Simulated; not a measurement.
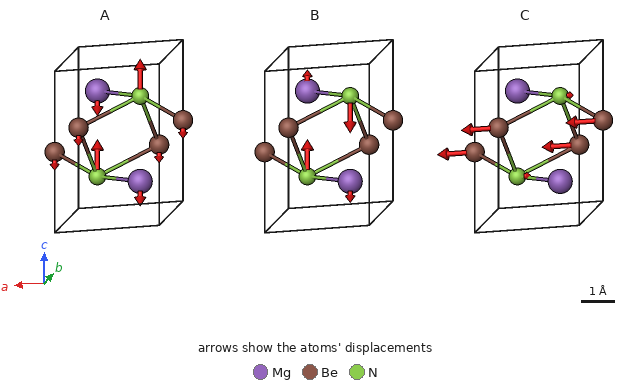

Modes of crystalline Mg2BeN2 (a generated structure), space group P-3m1 (No. 164), at the zone centre (one member of each degenerate set). The red arrows are the displacements of the atoms (eigenvector over the root of the mass), of arbitrary overall length and sign. A ball-and-stick model of the cell of the calculation, seen from a free direction.

Level of theory: DFT PBEsol, scalar-relativistic, plane waves, PAW.

Frequencies are those without the non-analytic (LO–TO) term.

Which are infrared-active and which Raman-active?

Answer. A is A₂u, infrared-active by symmetry (138i cm⁻¹). B is A₁g, Raman-active by symmetry (488 cm⁻¹). C is E_u, infrared-active by symmetry (213i cm⁻¹). The crystal has a centre of inversion, so no mode is both.

The PBEsol phonon run behind this took 3.4 min of wall time on one thread (processor not recorded). The program was a development build.
